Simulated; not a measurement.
**NiRh2 (element-swapped structure): how the settings move a single-point run**

How sensitive is a single-point run of NiRh2 (element-swapped structure) to its settings? A reference run comes first, then four runs with altered input.

Computed with an electronic-structure code (reference: DFT PBE, plane waves, PAW, scalar-relativistic, no spin polarisation, unless a step's input says otherwise).

## (1) The system as given

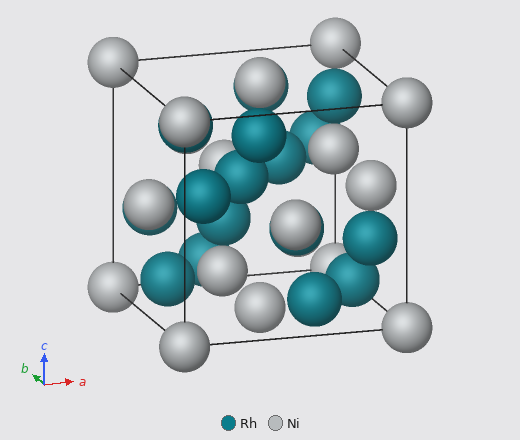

Start, viewed slightly off an axis; rhodium blue, nickel light grey. Atoms on the faces are drawn again on the opposite ones. The cell drawn here is the conventional one.

Coordinates:

```cif
data_structure
_symmetry_space_group_name_H-M 'P 1'
_symmetry_Int_Tables_number 1
_cell_length_a 4.6672
_cell_length_b 4.6672
_cell_length_c 4.6672
_cell_angle_alpha 60.000
_cell_angle_beta 60.000
_cell_angle_gamma 60.000
_cell_volume 71.89
loop_
_atom_site_label
_atom_site_type_symbol
_atom_site_fract_x
_atom_site_fract_y
_atom_site_fract_z
_atom_site_occupancy
Rh1 Rh 0.62500 0.62500 0.62500 1
Rh2 Rh 0.12500 0.62500 0.62500 1
Rh3 Rh 0.62500 0.62500 0.12500 1
Rh4 Rh 0.62500 0.12500 0.62500 1
Ni1 Ni 0.00000 0.00000 0.00000 1
Ni2 Ni 0.25000 0.25000 0.25000 1
```

## (2) The reference run

The input, input.yaml:

```yaml
crystal:
  lattice:
    - [0.0, 3.300238, 3.300238]
    - [3.300238, 0.0, 3.300238]
    - [3.300238, 3.300238, 0.0]
  atoms:
    - { symbol: Rh, position: [0.625, 0.625, 0.625] }
    - { symbol: Rh, position: [0.125, 0.625, 0.625] }
    - { symbol: Rh, position: [0.625, 0.625, 0.125] }
    - { symbol: Rh, position: [0.625, 0.125, 0.625] }
    - { symbol: Ni, position: [0.0, 0.0, 0.0] }
    - { symbol: Ni, position: [0.25, 0.25, 0.25] }
  symmetry: { tolerance: 0.0003 }
kpoints:
  mp_grid: { grid: [5, 5, 5], shift: [0, 0, 0] }
magnetization:
  spin_polarized: false
scf:
  occupations: { method: fermi_dirac, width: 0.1419 }
hamiltonian:
  pseudopotentials: { kind: paw }
  xc: pbe
basis:
  ecutwfc: 420
output:
  forces: true
  stress: true
  eigenvalues: true
```

Run with:

```
$ dft run input.yaml --threads 1 --pin off --max-ram 2560MiB --backend cpu --events-out ev --progress --plain --runs-dir out
```

What it wrote (excerpt; [...] marks lines left out):

```text
Warning: RAYON_NUM_THREADS=1 ignored (pool sized by the plan → 1); use --threads N
band count auto-derived: 64 (N_el = 104.0; filled up to band 52; 63 by the electrons, moments and atoms)
[...]
Pseudopotentials: kind: paw
Pseudopotential: Rh, paw, valence charge 17, recommended cutoff 420 eV (normal), Rh.paw
Pseudopotential: Ni, paw, valence charge 18, recommended cutoff 420 eV (normal), Ni.paw
Functional definition: PBE
[...]
Crystal: 6 atoms, lattice volume = 71.890 Å³
Basis set: ecut = 420 eV, 1411 PW (Γ), exchange–correlation on 64×64×64 points (8 copies of the dense FFT grid, shifted against one another)
Bands: 64, of which v1, the nominal top of the filled ones, is band 52 counted from 1 (51 counted from 0)
Symmetry: 48 space group operations
Space group: Fd-3m (ITA 227), of the structure as read, at distance tolerance 1.2e-3 Å
k-points: 10 of 125
[...]
SCF iter   1: F=—  HF=-37285.043373 eV  |F-HF|=—  |Δ(HF+E_count)|=         —  Δρ=1.60e-2  dr2=1.79e-1  ethr=1.77e-3  ⟨swp⟩=5.4  Hψ=2214  notcnv=0  defer=5
[...]
SCF iter   7: F=-37285.033194 eV  HF=-37285.033194 eV  |F-HF|=3.16e-8  |Δ(HF+E_count)|=   2.19e-8  Δρ=7.08e-6  dr2=2.64e-8  ethr=9.62e-11  ⟨swp⟩=8.7  Hψ=2534  notcnv=0
[...]
SCF converged after 7 iterations
Free energy (F): -37285.033194 eV
[...]
E sigma→0 (E₀):  -37284.650797 eV
Entropy (-TS):   -0.764794 eV (-127.466 meV/atom)
Fermi energy:    23.040867 eV
[...]
--- Forces (eV/Å), atoms counted from 1 ---
  atom   1  Rh     0.00000000    -0.00000000     0.00000000
  atom   2  Rh     0.00000000    -0.00000000     0.00000000
  atom   3  Rh     0.00000000    -0.00000000    -0.00000000
  atom   4  Rh     0.00000000     0.00000000    -0.00000000
  atom   5  Ni     0.00000000     0.00000000    -0.00000000
  atom   6  Ni    -0.00000000     0.00000000     0.00000000
[...]
--- Stress (GPa, compression-positive) ---
       66.524456       0.000000       0.000000
       -0.000000      66.524456      -0.000000
       -0.000000      -0.000000      66.524456
  P = ⅓ Tr σ = 66.5245 GPa (665.245 kbar)
--- Band table (eV; the first three rows and the last of 10) ---
[...]
```

Run time: 4.7 s. Hardware: 1 thread of Arm Neoverse N1, shared host; peak memory 0.35 GiB.

## (3) Variant: mixing.algorithm anderson, mixing.beta 0.1, mixing.ndim 16, ecutwfc 250 eV

input.yaml, as its differences from that of step 2:

```diff
@@ -19,2 +19,3 @@
   occupations: { method: fermi_dirac, width: 0.1419 }
+  mixing: { algorithm: anderson, beta: 0.1, ndim: 16 }
 hamiltonian:
@@ -23,3 +24,3 @@
 basis:
-  ecutwfc: 420
+  ecutwfc: "250 eV"
 output:
@@ -28 +29,5 @@
   eigenvalues: true
+  write_density: true
+  write_potential: true
+  elf: true
+  volumetric_format: npy
```

Run with:

```
$ dft run input.yaml --threads 1 --pin off --max-ram 2560MiB --backend cpu --events-out ev --progress --plain --runs-dir out
```

What it wrote (excerpt; [...] marks lines left out):

```text
Warning: basis.ecutwfc = 250 eV is below the records' recommended 420 eV, and the density's cutoff is lower with it unless basis.ecutrho_ratio is high enough to keep the records' density cutoff: compare with a run at a higher cutoff
Warning: RAYON_NUM_THREADS=1 ignored (pool sized by the plan → 1); use --threads N
band count auto-derived: 64 (N_el = 104.0; filled up to band 52; 63 by the electrons, moments and atoms)
[...]
[... 4 set-up lines as earlier in the session ...]
[...]
Crystal: 6 atoms, lattice volume = 71.890 Å³
Basis set: ecut = 250 eV, 645 PW (Γ), exchange–correlation on 50×50×50 points (8 copies of the dense FFT grid, shifted against one another)
Bands: 64, of which v1, the nominal top of the filled ones, is band 52 counted from 1 (51 counted from 0)
[... 1 set-up line as earlier in the session ...]
[...]
SCF converged after 14 iterations
Stability not checked: this state was not tested for a lower state beside it, because the mixer in use, unlike msr1, does not test its closes by its own steps (another_mixer; see scf.mixing.algorithm and scf.lower_state_search)
Free energy (F): -37273.996282 eV
[...]
E sigma→0 (E₀):  -37273.627044 eV
Entropy (-TS):   -0.738475 eV (-123.079 meV/atom)
Fermi energy:    22.948775 eV
[...]
--- Forces (eV/Å), atoms counted from 1 ---
  atom   1  Rh     0.00000000    -0.00000000    -0.00000000
  atom   2  Rh     0.00000000    -0.00000000     0.00000000
  atom   3  Rh    -0.00000000    -0.00000000    -0.00000000
  atom   4  Rh    -0.00000000     0.00000000    -0.00000000
  atom   5  Ni    -0.00000000     0.00000000    -0.00000000
  atom   6  Ni    -0.00000000     0.00000000     0.00000000
[...]
--- Stress (GPa, compression-positive) ---
       70.939267       0.000000       0.000000
        0.000000      70.939267       0.000000
        0.000000       0.000000      70.939267
  P = ⅓ Tr σ = 70.9393 GPa (709.393 kbar)
--- Band table (eV; the first three rows and the last of 10) ---
[...]
```

Wall time 4.5 s (1 thread of Arm Neoverse N1, shared host); peak memory 0.3 GiB.

Changing the mixing and cutoff moves the energy by +1.84 eV/atom, and the pressure goes from 66.5 to 70.9 GPa. The lower cutoff gives the higher energy: the smaller basis describes the state less well. The log warns that the cutoff is under what these potentials recommend, so the shift is basis error. The variant is not converged in its settings.

## (4) Variant: eigensolver.kind davidson, chi_scale 0.3

input.yaml, as its differences from that of step 2:

```diff
@@ -19,2 +19,4 @@
   occupations: { method: fermi_dirac, width: 0.1419 }
+  eigensolver: { kind: davidson }
+  initial_density: { chi_scale: 0.3 }
 hamiltonian:
```

Run with:

```
$ dft run input.yaml --threads 1 --pin off --max-ram 2560MiB --backend cpu --events-out ev --progress --plain --runs-dir out
```

What it wrote (excerpt; [...] marks lines left out):

```text
Warning: RAYON_NUM_THREADS=1 ignored (pool sized by the plan → 1); use --threads N
band count auto-derived: 64 (N_el = 104.0; filled up to band 52; 63 by the electrons, moments and atoms)
[...]
[... 4 set-up lines as earlier in the session ...]
[...]
Crystal: 6 atoms, lattice volume = 71.890 Å³
Basis set: ecut = 420 eV, 1411 PW (Γ), exchange–correlation on 64×64×64 points (8 copies of the dense FFT grid, shifted against one another)
Bands: 64, of which v1, the nominal top of the filled ones, is band 52 counted from 1 (51 counted from 0)
[... 2 set-up lines as earlier in the session ...]
k-points: 10 of 125
[...]
SCF iter  15: F=-37285.033194 eV  HF=-37285.033194 eV  |F-HF|=2.98e-8  |Δ(HF+E_count)|=   9.43e-8  Δρ=7.88e-6  dr2=2.05e-8  ethr=1.04e-9  ⟨swp⟩=4.0  Hψ=1499  notcnv=0
[...]
SCF converged after 15 iterations
Free energy (F): -37285.033194 eV
[...]
E sigma→0 (E₀):  -37284.650798 eV
Entropy (-TS):   -0.764791 eV (-127.465 meV/atom)
Fermi energy:    23.040861 eV
[...]
--- Forces (eV/Å), atoms counted from 1 ---
  atom   1  Rh     0.00000000    -0.00000000     0.00000000
  atom   2  Rh     0.00000000    -0.00000000    -0.00000000
  atom   3  Rh     0.00000000    -0.00000000    -0.00000000
  atom   4  Rh     0.00000000    -0.00000000    -0.00000000
  atom   5  Ni    -0.00000000    -0.00000000    -0.00000000
  atom   6  Ni    -0.00000000    -0.00000000     0.00000000
[...]
--- Stress (GPa, compression-positive) ---
       66.523913       0.000000       0.000000
        0.000000      66.523913      -0.000000
       -0.000000       0.000000      66.523913
  P = ⅓ Tr σ = 66.5239 GPa (665.239 kbar)
--- Band table (eV; the first three rows and the last of 10) ---
[...]
```

It took 11 s on 1 thread of Arm Neoverse N1, shared host; peak memory 0.34 GiB.

Same state: the changed solver and start leaves the energy within 0.5 meV/atom. Cost: 15 SCF cycles against 7, 11 s against 4.7 s.

(Part 1 of 2 ends here.)
